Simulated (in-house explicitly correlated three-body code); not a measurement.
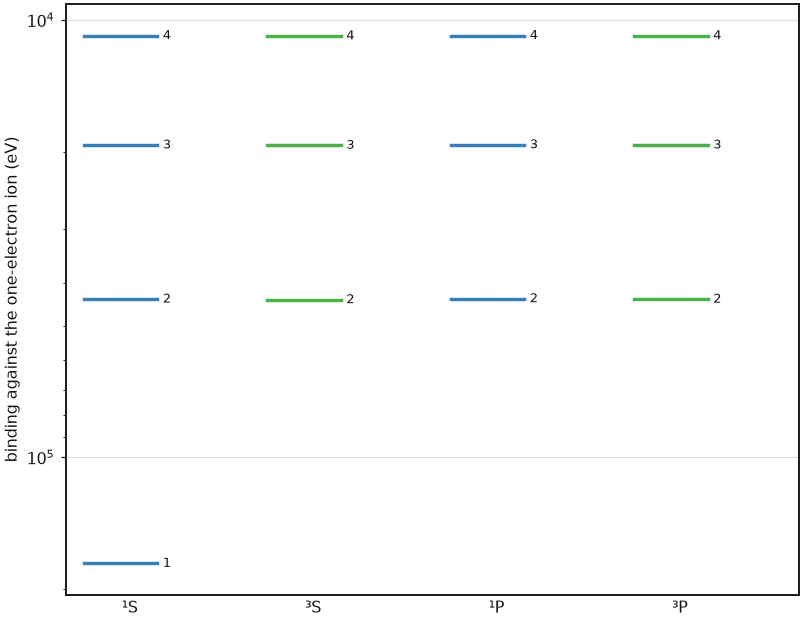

Two electrons around a point charge Z = 114 (Fl¹¹²⁺). Computed variationally in 260 exponentially correlated functions with an in-house code, non-relativistic, converged to about 10⁻⁸ of the energy. The plot shows the bound S and P states that converged, by term and principal number n, on a logarithmic scale of binding.

**Describe the level scheme.**

The ground state is bound by 174.9 keV. The n = 2 states drawn run, from the deepest, 2 ³S (43.62 keV), 2 ³P (43.51 keV), 2 ¹S (43.49 keV), 2 ¹P (43.40 keV). Exchange puts 2 ³S below 2 ¹S by 134.3 eV and 2 ³P below 2 ¹P by 103.6 eV. Quantum defects n − (Z − 1)/√(2 E(binding)): 2 ³S 0.004, 2 ³P 0.002, 2 ¹S 0.001, 2 ¹P −0.001.

Run time: the run behind this took 21 s on one thread of Intel Xeon 6975P-C (Granite Rapids). The host was shared with other jobs.
